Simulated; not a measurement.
Molecular dynamics of CH5ClSi (part 1 of 2)

CH5ClSi, computed with RKS r2SCAN/STO-3G.

It belongs to a series of runs on one base structure; here: dynamics from the start.

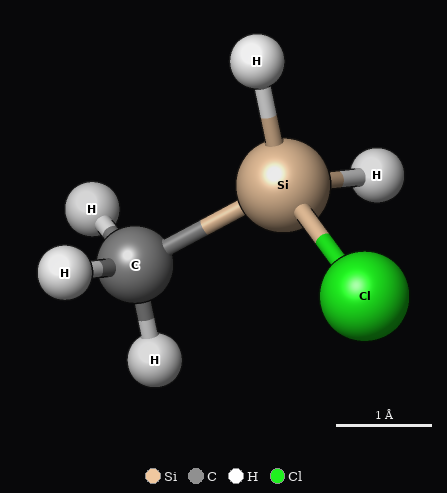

Fig. 1: The input geometry (ball-and-stick view, seen at a tilt). Bond lengths as drawn: Cl–Si 2.11 Å, C–H 1.10 Å, C–Si 1.87 Å and H–Si 1.45 Å.

Input file
```yaml
crystal:
  periodic: [false, false, false]
  atoms:
    - { symbol: Si, position_ang: [0.000313, 0.025552, 0.004649] }
    - { symbol: C, position_ang: [-0.00267, -0.003662, 1.872376] }
    - { symbol: H, position_ang: [-1.019234, -0.109301, 2.265852] }
    - { symbol: H, position_ang: [0.599375, -0.833399, 2.257591] }
    - { symbol: H, position_ang: [0.417244, 0.93094, 2.263354] }
    - { symbol: H, position_ang: [1.345496, 0.096697, -0.52785] }
    - { symbol: H, position_ang: [-0.80428, 1.112257, -0.514806] }
    - { symbol: Cl, position_ang: [-0.850344, -1.765785, -0.711367] }
basis:
  gaussian: { orbitals: STO-3G }
hamiltonian:
  xc: r2scan
md:
  timestep: 0.25
  n_steps: 150
  ensemble: nvt_langevin
  temperature: 400.0
  initial_velocities: maxwell_boltzmann
  seed: 878004
  friction: 0.01
```

Machine: 1 thread of Arm Neoverse V1, 24 GiB of memory available, shared host.

Launch command:
```bash
dft run input.yaml --threads 1 --pin off --max-ram 2048MiB --backend cpu --events-out ev --progress --plain --runs-dir out
```

Log
```
Engine: dft, aarch64-unknown-linux-gnu
Functional definition: r2SCAN
  parameter k0 = 0.174
  parameter k1 = 0.065
  parameter a1 = 4.9479
  exchange = r2scan_x(k0 = k0, k1 = k1, a1 = a1)
  correlation = r2scan_c
365 factors; integrals over basis functions are off by at most 1.2e-5 eV
mean field evaluation 1: about -21277.1020 eV, gradient 2.1e1 eV
mean field evaluation 2: about -21277.3900 eV, gradient 1.9e1 eV
mean field evaluation 4: about -21278.7323 eV, gradient 2.5e-1 eV
mean field evaluation 8: about -21278.6916 eV, gradient 5.3e-4 eV
mean field -21278.69158075 eV, -781.9774923774 hartree, gradient 5.4e-5 eV, S^2 0.000000; 0 other end points of the search recorded, 0 dependent functions left out
the calculation of the forces begins
reference -21278.69158624 eV, -781.9774925792 hartree; 21, 21 occupied and 7, 7 virtual orbitals, 365 factors
md step     0: t =     0.00 fs  T =   350.0 K  F+E_penalty+E_count = -21278.69158075 eV  E_kin = 0.361928 eV  (18 SCF iters)
these checks for a lower state are left out or cut short: starts, cluster_reference, orbital_swaps, neighbouring_geometries, increment
365 factors; integrals over basis functions are off by at most 1.2e-5 eV
mean field evaluation 16: about -21278.6896 eV, gradient 2.2e-5 eV
mean field -21278.68962422 eV, -781.9774204763 hartree, gradient 2.1e-5 eV, S^2 0.000000; 0 other end points of the search recorded, 0 dependent functions left out
the calculation of the forces begins
reference -21278.68962971 eV, -781.9774206780 hartree; 21, 21 occupied and 7, 7 virtual orbitals, 365 factors
md step     1: t =     0.25 fs  T =   325.1 K  F+E_penalty+E_count = -21278.68962422 eV  E_kin = 0.336207 eV  (17 SCF iters)
[... from here on the SCF iterations and repeated set-up lines of each step are left out, up to the last step ...]
md step     2: t =     0.50 fs  T =   320.0 K  F+E_penalty+E_count = -21278.68398302 eV  E_kin = 0.330940 eV  (17 SCF iters)
md step     3: t =     0.75 fs  T =   325.6 K  F+E_penalty+E_count = -21278.67551038 eV  E_kin = 0.336661 eV  (17 SCF iters)
md step     4: t =     1.00 fs  T =   316.8 K  F+E_penalty+E_count = -21278.66511171 eV  E_kin = 0.327623 eV  (17 SCF iters)
md step     5: t =     1.25 fs  T =   306.1 K  F+E_penalty+E_count = -21278.65319397 eV  E_kin = 0.316508 eV  (17 SCF iters)
md step     6: t =     1.50 fs  T =   299.5 K  F+E_penalty+E_count = -21278.64053478 eV  E_kin = 0.309752 eV  (17 SCF iters)
md step     7: t =     1.75 fs  T =   284.8 K  F+E_penalty+E_count = -21278.62792081 eV  E_kin = 0.294504 eV  (17 SCF iters)
md step     8: t =     2.00 fs  T =   276.8 K  F+E_penalty+E_count = -21278.61616253 eV  E_kin = 0.286215 eV  (17 SCF iters)
md step     9: t =     2.25 fs  T =   273.8 K  F+E_penalty+E_count = -21278.60520728 eV  E_kin = 0.283111 eV  (17 SCF iters)
md step    10: t =     2.50 fs  T =   268.1 K  F+E_penalty+E_count = -21278.59527126 eV  E_kin = 0.277220 eV  (17 SCF iters)
md step    11: t =     2.75 fs  T =   260.8 K  F+E_penalty+E_count = -21278.58721191 eV  E_kin = 0.269641 eV  (17 SCF iters)
md step    12: t =     3.00 fs  T =   266.6 K  F+E_penalty+E_count = -21278.58037812 eV  E_kin = 0.275695 eV  (17 SCF iters)
md step    13: t =     3.25 fs  T =   256.5 K  F+E_penalty+E_count = -21278.57426361 eV  E_kin = 0.265285 eV  (17 SCF iters)
md step    14: t =     3.50 fs  T =   247.8 K  F+E_penalty+E_count = -21278.56885771 eV  E_kin = 0.256232 eV  (17 SCF iters)
md step    15: t =     3.75 fs  T =   242.8 K  F+E_penalty+E_count = -21278.56374936 eV  E_kin = 0.251122 eV  (17 SCF iters)
md step    16: t =     4.00 fs  T =   232.6 K  F+E_penalty+E_count = -21278.55825265 eV  E_kin = 0.240553 eV  (17 SCF iters)
md step    17: t =     4.25 fs  T =   221.8 K  F+E_penalty+E_count = -21278.55219542 eV  E_kin = 0.229309 eV  (17 SCF iters)
md step    18: t =     4.50 fs  T =   232.9 K  F+E_penalty+E_count = -21278.54519183 eV  E_kin = 0.240863 eV  (17 SCF iters)
md step    19: t =     4.75 fs  T =   235.4 K  F+E_penalty+E_count = -21278.53641520 eV  E_kin = 0.243393 eV  (17 SCF iters)
md step    20: t =     5.00 fs  T =   213.5 K  F+E_penalty+E_count = -21278.52615644 eV  E_kin = 0.220748 eV  (17 SCF iters)
md step    21: t =     5.25 fs  T =   197.9 K  F+E_penalty+E_count = -21278.51462914 eV  E_kin = 0.204646 eV  (19 SCF iters)
md step    22: t =     5.50 fs  T =   195.5 K  F+E_penalty+E_count = -21278.50144546 eV  E_kin = 0.202120 eV  (17 SCF iters)
md step    23: t =     5.75 fs  T =   184.6 K  F+E_penalty+E_count = -21278.48690000 eV  E_kin = 0.190938 eV  (17 SCF iters)
md step    24: t =     6.00 fs  T =   168.6 K  F+E_penalty+E_count = -21278.47206090 eV  E_kin = 0.174342 eV  (17 SCF iters)
md step    25: t =     6.25 fs  T =   161.5 K  F+E_penalty+E_count = -21278.45689502 eV  E_kin = 0.166958 eV  (15 SCF iters)
md step    26: t =     6.50 fs  T =   145.7 K  F+E_penalty+E_count = -21278.44241606 eV  E_kin = 0.150714 eV  (15 SCF iters)
md step    27: t =     6.75 fs  T =   147.4 K  F+E_penalty+E_count = -21278.43034223 eV  E_kin = 0.152374 eV  (14 SCF iters)
md step    28: t =     7.00 fs  T =   142.9 K  F+E_penalty+E_count = -21278.42132073 eV  E_kin = 0.147772 eV  (15 SCF iters)
md step    29: t =     7.25 fs  T =   153.5 K  F+E_penalty+E_count = -21278.41490798 eV  E_kin = 0.158695 eV  (15 SCF iters)
md step    30: t =     7.50 fs  T =   141.1 K  F+E_penalty+E_count = -21278.41091284 eV  E_kin = 0.145861 eV  (15 SCF iters)
md step    31: t =     7.75 fs  T =   147.0 K  F+E_penalty+E_count = -21278.40893117 eV  E_kin = 0.152016 eV  (17 SCF iters)
md step    32: t =     8.00 fs  T =   146.1 K  F+E_penalty+E_count = -21278.40828564 eV  E_kin = 0.151033 eV  (17 SCF iters)
md step    33: t =     8.25 fs  T =   140.2 K  F+E_penalty+E_count = -21278.40998462 eV  E_kin = 0.144943 eV  (17 SCF iters)
md step    34: t =     8.50 fs  T =   158.4 K  F+E_penalty+E_count = -21278.41417779 eV  E_kin = 0.163840 eV  (17 SCF iters)
md step    35: t =     8.75 fs  T =   174.1 K  F+E_penalty+E_count = -21278.42037464 eV  E_kin = 0.180081 eV  (16 SCF iters)
md step    36: t =     9.00 fs  T =   178.2 K  F+E_penalty+E_count = -21278.42781035 eV  E_kin = 0.184263 eV  (17 SCF iters)
md step    37: t =     9.25 fs  T =   196.0 K  F+E_penalty+E_count = -21278.43528056 eV  E_kin = 0.202721 eV  (17 SCF iters)
md step    38: t =     9.50 fs  T =   194.2 K  F+E_penalty+E_count = -21278.44247952 eV  E_kin = 0.200847 eV  (17 SCF iters)
md step    39: t =     9.75 fs  T =   206.3 K  F+E_penalty+E_count = -21278.44932967 eV  E_kin = 0.213340 eV  (17 SCF iters)
md step    40: t =    10.00 fs  T =   212.6 K  F+E_penalty+E_count = -21278.45521666 eV  E_kin = 0.219837 eV  (17 SCF iters)
md step    41: t =    10.25 fs  T =   205.2 K  F+E_penalty+E_count = -21278.45981284 eV  E_kin = 0.212172 eV  (17 SCF iters)
md step    42: t =    10.50 fs  T =   209.5 K  F+E_penalty+E_count = -21278.46347360 eV  E_kin = 0.216633 eV  (16 SCF iters)
md step    43: t =    10.75 fs  T =   220.5 K  F+E_penalty+E_count = -21278.46656727 eV  E_kin = 0.227974 eV  (17 SCF iters)
md step    44: t =    11.00 fs  T =   221.9 K  F+E_penalty+E_count = -21278.46861846 eV  E_kin = 0.229418 eV  (17 SCF iters)
md step    45: t =    11.25 fs  T =   220.2 K  F+E_penalty+E_count = -21278.46956368 eV  E_kin = 0.227744 eV  (20 SCF iters)
md step    46: t =    11.50 fs  T =   227.8 K  F+E_penalty+E_count = -21278.47031114 eV  E_kin = 0.235590 eV  (16 SCF iters)
md step    47: t =    11.75 fs  T =   226.7 K  F+E_penalty+E_count = -21278.47223559 eV  E_kin = 0.234436 eV  (16 SCF iters)
md step    48: t =    12.00 fs  T =   230.5 K  F+E_penalty+E_count = -21278.47611577 eV  E_kin = 0.238404 eV  (18 SCF iters)
md step    49: t =    12.25 fs  T =   233.1 K  F+E_penalty+E_count = -21278.48136105 eV  E_kin = 0.241000 eV  (18 SCF iters)
md step    50: t =    12.50 fs  T =   234.6 K  F+E_penalty+E_count = -21278.48790706 eV  E_kin = 0.242570 eV  (18 SCF iters)
md step    51: t =    12.75 fs  T =   251.5 K  F+E_penalty+E_count = -21278.49624283 eV  E_kin = 0.260026 eV  (18 SCF iters)
md step    52: t =    13.00 fs  T =   247.2 K  F+E_penalty+E_count = -21278.50593750 eV  E_kin = 0.255646 eV  (18 SCF iters)
md step    53: t =    13.25 fs  T =   277.0 K  F+E_penalty+E_count = -21278.51591577 eV  E_kin = 0.286490 eV  (18 SCF iters)
md step    54: t =    13.50 fs  T =   272.3 K  F+E_penalty+E_count = -21278.52460214 eV  E_kin = 0.281607 eV  (18 SCF iters)
md step    55: t =    13.75 fs  T =   277.6 K  F+E_penalty+E_count = -21278.53149557 eV  E_kin = 0.287102 eV  (18 SCF iters)
md step    56: t =    14.00 fs  T =   290.6 K  F+E_penalty+E_count = -21278.53667286 eV  E_kin = 0.300552 eV  (18 SCF iters)
md step    57: t =    14.25 fs  T =   280.3 K  F+E_penalty+E_count = -21278.53956897 eV  E_kin = 0.289877 eV  (18 SCF iters)
md step    58: t =    14.50 fs  T =   284.2 K  F+E_penalty+E_count = -21278.53995676 eV  E_kin = 0.293927 eV  (18 SCF iters)
md step    59: t =    14.75 fs  T =   300.2 K  F+E_penalty+E_count = -21278.53783830 eV  E_kin = 0.310431 eV  (18 SCF iters)
md step    60: t =    15.00 fs  T =   300.4 K  F+E_penalty+E_count = -21278.53371509 eV  E_kin = 0.310616 eV  (18 SCF iters)
md step    61: t =    15.25 fs  T =   284.4 K  F+E_penalty+E_count = -21278.52805521 eV  E_kin = 0.294130 eV  (18 SCF iters)
md step    62: t =    15.50 fs  T =   276.0 K  F+E_penalty+E_count = -21278.52144540 eV  E_kin = 0.285408 eV  (18 SCF iters)
md step    63: t =    15.75 fs  T =   277.4 K  F+E_penalty+E_count = -21278.51409391 eV  E_kin = 0.286887 eV  (18 SCF iters)
md step    64: t =    16.00 fs  T =   270.1 K  F+E_penalty+E_count = -21278.50556812 eV  E_kin = 0.279326 eV  (18 SCF iters)
md step    65: t =    16.25 fs  T =   259.7 K  F+E_penalty+E_count = -21278.49638725 eV  E_kin = 0.268574 eV  (18 SCF iters)
md step    66: t =    16.50 fs  T =   252.7 K  F+E_penalty+E_count = -21278.48744353 eV  E_kin = 0.261363 eV  (18 SCF iters)
md step    67: t =    16.75 fs  T =   246.9 K  F+E_penalty+E_count = -21278.47965575 eV  E_kin = 0.255340 eV  (18 SCF iters)
md step    68: t =    17.00 fs  T =   248.5 K  F+E_penalty+E_count = -21278.47306334 eV  E_kin = 0.256936 eV  (20 SCF iters)
md step    69: t =    17.25 fs  T =   249.3 K  F+E_penalty+E_count = -21278.46756494 eV  E_kin = 0.257783 eV  (18 SCF iters)
md step    70: t =    17.50 fs  T =   241.1 K  F+E_penalty+E_count = -21278.46375220 eV  E_kin = 0.249314 eV  (18 SCF iters)
md step    71: t =    17.75 fs  T =   243.6 K  F+E_penalty+E_count = -21278.46183431 eV  E_kin = 0.251893 eV  (18 SCF iters)
md step    72: t =    18.00 fs  T =   236.7 K  F+E_penalty+E_count = -21278.46092935 eV  E_kin = 0.244818 eV  (18 SCF iters)
md step    73: t =    18.25 fs  T =   234.9 K  F+E_penalty+E_count = -21278.46027004 eV  E_kin = 0.242909 eV  (18 SCF iters)
md step    74: t =    18.50 fs  T =   253.4 K  F+E_penalty+E_count = -21278.45960155 eV  E_kin = 0.262066 eV  (18 SCF iters)
md step    75: t =    18.75 fs  T =   251.7 K  F+E_penalty+E_count = -21278.45824756 eV  E_kin = 0.260293 eV  (18 SCF iters)
md step    76: t =    19.00 fs  T =   252.3 K  F+E_penalty+E_count = -21278.45549197 eV  E_kin = 0.260881 eV  (17 SCF iters)
md step    77: t =    19.25 fs  T =   242.5 K  F+E_penalty+E_count = -21278.45100044 eV  E_kin = 0.250765 eV  (18 SCF iters)
md step    78: t =    19.50 fs  T =   237.4 K  F+E_penalty+E_count = -21278.44535342 eV  E_kin = 0.245465 eV  (18 SCF iters)
md step    79: t =    19.75 fs  T =   219.7 K  F+E_penalty+E_count = -21278.43840797 eV  E_kin = 0.227173 eV  (18 SCF iters)
md step    80: t =    20.00 fs  T =   217.4 K  F+E_penalty+E_count = -21278.43064013 eV  E_kin = 0.224813 eV  (18 SCF iters)
md step    81: t =    20.25 fs  T =   205.5 K  F+E_penalty+E_count = -21278.42288135 eV  E_kin = 0.212514 eV  (17 SCF iters)
md step    82: t =    20.50 fs  T =   204.3 K  F+E_penalty+E_count = -21278.41481419 eV  E_kin = 0.211256 eV  (17 SCF iters)
md step    83: t =    20.75 fs  T =   192.3 K  F+E_penalty+E_count = -21278.40644629 eV  E_kin = 0.198850 eV  (17 SCF iters)
md step    84: t =    21.00 fs  T =   182.3 K  F+E_penalty+E_count = -21278.39868623 eV  E_kin = 0.188539 eV  (17 SCF iters)
md step    85: t =    21.25 fs  T =   181.7 K  F+E_penalty+E_count = -21278.39281382 eV  E_kin = 0.187864 eV  (17 SCF iters)
md step    86: t =    21.50 fs  T =   168.0 K  F+E_penalty+E_count = -21278.38916189 eV  E_kin = 0.173691 eV  (17 SCF iters)
md step    87: t =    21.75 fs  T =   173.1 K  F+E_penalty+E_count = -21278.38839226 eV  E_kin = 0.179006 eV  (17 SCF iters)
md step    88: t =    22.00 fs  T =   157.4 K  F+E_penalty+E_count = -21278.39050882 eV  E_kin = 0.162800 eV  (17 SCF iters)
md step    89: t =    22.25 fs  T =   152.7 K  F+E_penalty+E_count = -21278.39421510 eV  E_kin = 0.157897 eV  (15 SCF iters)
md step    90: t =    22.50 fs  T =   153.0 K  F+E_penalty+E_count = -21278.39968056 eV  E_kin = 0.158189 eV  (15 SCF iters)
md step    91: t =    22.75 fs  T =   179.6 K  F+E_penalty+E_count = -21278.40766214 eV  E_kin = 0.185738 eV  (16 SCF iters)
md step    92: t =    23.00 fs  T =   190.5 K  F+E_penalty+E_count = -21278.41713154 eV  E_kin = 0.197001 eV  (20 SCF iters)
md step    93: t =    23.25 fs  T =   200.0 K  F+E_penalty+E_count = -21278.42660879 eV  E_kin = 0.206813 eV  (17 SCF iters)
md step    94: t =    23.50 fs  T =   195.8 K  F+E_penalty+E_count = -21278.43552295 eV  E_kin = 0.202428 eV  (17 SCF iters)
md step    95: t =    23.75 fs  T =   206.3 K  F+E_penalty+E_count = -21278.44358510 eV  E_kin = 0.213377 eV  (17 SCF iters)
md step    96: t =    24.00 fs  T =   210.3 K  F+E_penalty+E_count = -21278.45023925 eV  E_kin = 0.217438 eV  (17 SCF iters)
md step    97: t =    24.25 fs  T =   209.8 K  F+E_penalty+E_count = -21278.45568656 eV  E_kin = 0.216966 eV  (17 SCF iters)
md step    98: t =    24.50 fs  T =   216.0 K  F+E_penalty+E_count = -21278.46036506 eV  E_kin = 0.223383 eV  (17 SCF iters)
md step    99: t =    24.75 fs  T =   210.8 K  F+E_penalty+E_count = -21278.46402416 eV  E_kin = 0.218034 eV  (17 SCF iters)
md step   100: t =    25.00 fs  T =   229.0 K  F+E_penalty+E_count = -21278.46678649 eV  E_kin = 0.236791 eV  (17 SCF iters)
md step   101: t =    25.25 fs  T =   214.0 K  F+E_penalty+E_count = -21278.46875613 eV  E_kin = 0.221301 eV  (17 SCF iters)
md step   102: t =    25.50 fs  T =   230.4 K  F+E_penalty+E_count = -21278.47014181 eV  E_kin = 0.238296 eV  (17 SCF iters)
md step   103: t =    25.75 fs  T =   224.9 K  F+E_penalty+E_count = -21278.47118632 eV  E_kin = 0.232588 eV  (17 SCF iters)
md step   104: t =    26.00 fs  T =   226.3 K  F+E_penalty+E_count = -21278.47275950 eV  E_kin = 0.233998 eV  (16 SCF iters)
md step   105: t =    26.25 fs  T =   231.1 K  F+E_penalty+E_count = -21278.47654261 eV  E_kin = 0.239010 eV  (17 SCF iters)
md step   106: t =    26.50 fs  T =   258.5 K  F+E_penalty+E_count = -21278.48239034 eV  E_kin = 0.267285 eV  (16 SCF iters)
md step   107: t =    26.75 fs  T =   264.7 K  F+E_penalty+E_count = -21278.49020023 eV  E_kin = 0.273753 eV  (17 SCF iters)
md step   108: t =    27.00 fs  T =   283.5 K  F+E_penalty+E_count = -21278.50003852 eV  E_kin = 0.293121 eV  (17 SCF iters)
md step   109: t =    27.25 fs  T =   282.9 K  F+E_penalty+E_count = -21278.51220499 eV  E_kin = 0.292553 eV  (17 SCF iters)
md step   110: t =    27.50 fs  T =   306.5 K  F+E_penalty+E_count = -21278.52685285 eV  E_kin = 0.316948 eV  (17 SCF iters)
md step   111: t =    27.75 fs  T =   317.5 K  F+E_penalty+E_count = -21278.54276262 eV  E_kin = 0.328312 eV  (17 SCF iters)
md step   112: t =    28.00 fs  T =   333.5 K  F+E_penalty+E_count = -21278.55860804 eV  E_kin = 0.344902 eV  (17 SCF iters)
md step   113: t =    28.25 fs  T =   345.6 K  F+E_penalty+E_count = -21278.57365432 eV  E_kin = 0.357360 eV  (17 SCF iters)
md step   114: t =    28.50 fs  T =   368.8 K  F+E_penalty+E_count = -21278.58728570 eV  E_kin = 0.381396 eV  (17 SCF iters)
md step   115: t =    28.75 fs  T =   397.3 K  F+E_penalty+E_count = -21278.59821173 eV  E_kin = 0.410817 eV  (17 SCF iters)
md step   116: t =    29.00 fs  T =   412.3 K  F+E_penalty+E_count = -21278.60583408 eV  E_kin = 0.426353 eV  (20 SCF iters)
md step   117: t =    29.25 fs  T =   412.3 K  F+E_penalty+E_count = -21278.61005695 eV  E_kin = 0.426382 eV  (17 SCF iters)
md step   118: t =    29.50 fs  T =   426.1 K  F+E_penalty+E_count = -21278.61075237 eV  E_kin = 0.440629 eV  (17 SCF iters)
md step   119: t =    29.75 fs  T =   415.9 K  F+E_penalty+E_count = -21278.60819051 eV  E_kin = 0.430057 eV  (17 SCF iters)
md step   120: t =    30.00 fs  T =   421.6 K  F+E_penalty+E_count = -21278.60281797 eV  E_kin = 0.435933 eV  (17 SCF iters)
md step   121: t =    30.25 fs  T =   422.5 K  F+E_penalty+E_count = -21278.59509819 eV  E_kin = 0.436862 eV  (17 SCF iters)
md step   122: t =    30.50 fs  T =   396.8 K  F+E_penalty+E_count = -21278.58629991 eV  E_kin = 0.410277 eV  (17 SCF iters)
md step   123: t =    30.75 fs  T =   385.0 K  F+E_penalty+E_count = -21278.57710184 eV  E_kin = 0.398077 eV  (17 SCF iters)
md step   124: t =    31.00 fs  T =   384.7 K  F+E_penalty+E_count = -21278.56748626 eV  E_kin = 0.397801 eV  (17 SCF iters)
md step   125: t =    31.25 fs  T =   377.5 K  F+E_penalty+E_count = -21278.55734783 eV  E_kin = 0.390402 eV  (17 SCF iters)
md step   126: t =    31.50 fs  T =   357.1 K  F+E_penalty+E_count = -21278.54644106 eV  E_kin = 0.369283 eV  (17 SCF iters)
md step   127: t =    31.75 fs  T =   350.1 K  F+E_penalty+E_count = -21278.53537323 eV  E_kin = 0.362040 eV  (17 SCF iters)
md step   128: t =    32.00 fs  T =   346.6 K  F+E_penalty+E_count = -21278.52531622 eV  E_kin = 0.358445 eV  (17 SCF iters)
md step   129: t =    32.25 fs  T =   327.8 K  F+E_penalty+E_count = -21278.51628015 eV  E_kin = 0.338989 eV  (17 SCF iters)
md step   130: t =    32.50 fs  T =   305.6 K  F+E_penalty+E_count = -21278.50896467 eV  E_kin = 0.316059 eV  (17 SCF iters)
md step   131: t =    32.75 fs  T =   303.5 K  F+E_penalty+E_count = -21278.50356929 eV  E_kin = 0.313794 eV  (17 SCF iters)
md step   132: t =    33.00 fs  T =   293.1 K  F+E_penalty+E_count = -21278.49861690 eV  E_kin = 0.303065 eV  (17 SCF iters)
md step   133: t =    33.25 fs  T =   282.5 K  F+E_penalty+E_count = -21278.49407219 eV  E_kin = 0.292120 eV  (17 SCF iters)
md step   134: t =    33.50 fs  T =   264.4 K  F+E_penalty+E_count = -21278.48990858 eV  E_kin = 0.273429 eV  (17 SCF iters)
md step   135: t =    33.75 fs  T =   269.8 K  F+E_penalty+E_count = -21278.48515037 eV  E_kin = 0.279041 eV  (17 SCF iters)
md step   136: t =    34.00 fs  T =   252.1 K  F+E_penalty+E_count = -21278.47934557 eV  E_kin = 0.260679 eV  (18 SCF iters)
md step   137: t =    34.25 fs  T =   256.7 K  F+E_penalty+E_count = -21278.47249920 eV  E_kin = 0.265401 eV  (18 SCF iters)
md step   138: t =    34.50 fs  T =   254.6 K  F+E_penalty+E_count = -21278.46455879 eV  E_kin = 0.263226 eV  (18 SCF iters)
md step   139: t =    34.75 fs  T =   261.2 K  F+E_penalty+E_count = -21278.45535201 eV  E_kin = 0.270102 eV  (18 SCF iters)
md step   140: t =    35.00 fs  T =   258.3 K  F+E_penalty+E_count = -21278.44433513 eV  E_kin = 0.267062 eV  (20 SCF iters)
md step   141: t =    35.25 fs  T =   222.7 K  F+E_penalty+E_count = -21278.43193825 eV  E_kin = 0.230257 eV  (18 SCF iters)
md step   142: t =    35.50 fs  T =   203.4 K  F+E_penalty+E_count = -21278.41883106 eV  E_kin = 0.210318 eV  (18 SCF iters)
md step   143: t =    35.75 fs  T =   192.7 K  F+E_penalty+E_count = -21278.40543552 eV  E_kin = 0.199309 eV  (18 SCF iters)
md step   144: t =    36.00 fs  T =   189.6 K  F+E_penalty+E_count = -21278.39191817 eV  E_kin = 0.196061 eV  (18 SCF iters)
md step   145: t =    36.25 fs  T =   177.4 K  F+E_penalty+E_count = -21278.37857666 eV  E_kin = 0.183479 eV  (17 SCF iters)
md step   146: t =    36.50 fs  T =   174.4 K  F+E_penalty+E_count = -21278.36602051 eV  E_kin = 0.180352 eV  (17 SCF iters)
md step   147: t =    36.75 fs  T =   161.5 K  F+E_penalty+E_count = -21278.35411762 eV  E_kin = 0.167036 eV  (17 SCF iters)
md step   148: t =    37.00 fs  T =   141.5 K  F+E_penalty+E_count = -21278.34336827 eV  E_kin = 0.146333 eV  (17 SCF iters)
```

The r2SCAN/STO-3G dynamics run behind this (8 atoms in its input) took 4.8 min (wall time) on one thread of Arm Neoverse V1. The machine was shared, and the program was a development build.
